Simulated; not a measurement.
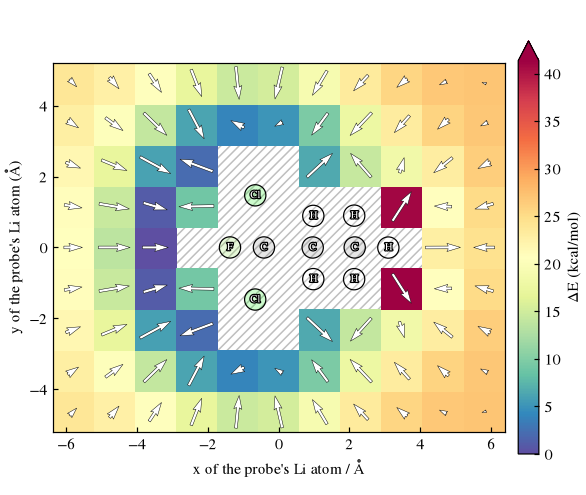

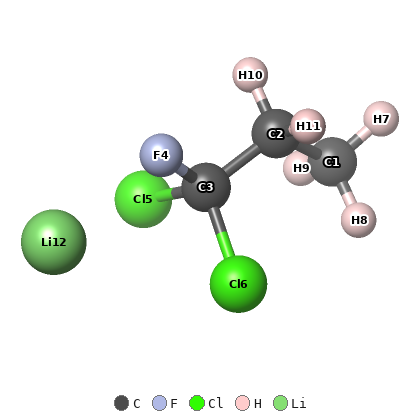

Energy landscape of C₃H₅Cl₂F (SMILES CCC(F)(Cl)Cl) with the probe Li+. The probe is moved over the molecule's main plane. Coordinates scanned: (1) x of the probe's Li atom; (2) y of the probe's Li atom. Nothing is relaxed (molecule and probe rigid). The grid has 11 × 9 points. At 18 points there is no value (left out of the scan, as a rule where atoms come close). Points are written as (first, second). Energies are in kcal/mol, from the lowest grid point. Energies and slopes of some neighbouring points disagree (a jump in structure or state, or too coarse a mesh). Computed with RKS PBE-D4/def2-SVP.

Drawn: one coloured cell a grid point, arrows along the force (downhill), their lengths compressed, labelled circles for the molecule's atoms, projected on the plane, one colour for all values above the top of the scale, hatched blanks where no value was computed. The second picture is the structure at the lowest point.

What does the map say about the system?

The lowest grid point is at (−3.48 Å, 0.00 Å) [nearest 1 F at 2.37 Å]. The highest grid point, (3.48 Å, −1.16 Å) [nearest 1 H at 1.28 Å], lies 41.4 kcal/mol above the lowest.

The values on the grid:

```
y of the probe's Li atom ↓, x of the probe's Li atom →  −5.80  −4.64  −3.48  −2.32  −1.16  0.00  1.16  2.32  3.48  4.64  5.80
                                                  4.64   23.8   22.7   20.4   17.1   14.6  15.3  19.1  23.3  25.7  26.7  27.1
                                                  3.48   22.8   20.2   14.1    6.2    4.0   5.1   9.6  17.7  23.1  25.8  27.0
                                                  2.32   21.8   17.0    6.0    2.2      –     –   6.6  14.2  18.3  23.0  26.3
                                                  1.16   21.0   14.5    1.1    9.0      –     –     –     –  41.0  20.7  25.2
                                                  0.00   20.7   13.7    0.0      –      –     –     –     –     –  22.9  24.5
                                                 −1.16   21.0   14.5    1.1    9.1      –     –     –     –  41.4  20.7  25.2
                                                 −2.32   21.8   17.0    6.0    2.2      –     –   6.6  14.2  18.3  23.0  26.3
                                                 −3.48   22.8   20.2   14.1    6.2    4.0   5.1   9.6  17.7  23.1  25.8  27.0
                                                 −4.64   23.8   22.7   20.4   17.1   14.6  15.3  19.2  23.3  25.7  26.7  27.1
```

Each point was launched as `dft run input.yaml --threads 1 --pin off --max-ram 2560MiB --backend cpu --events-out ev --progress --plain --runs-dir out`. The whole map (81 points run) took 10 min on 1 thread of Arm Neoverse V1 (shared host).
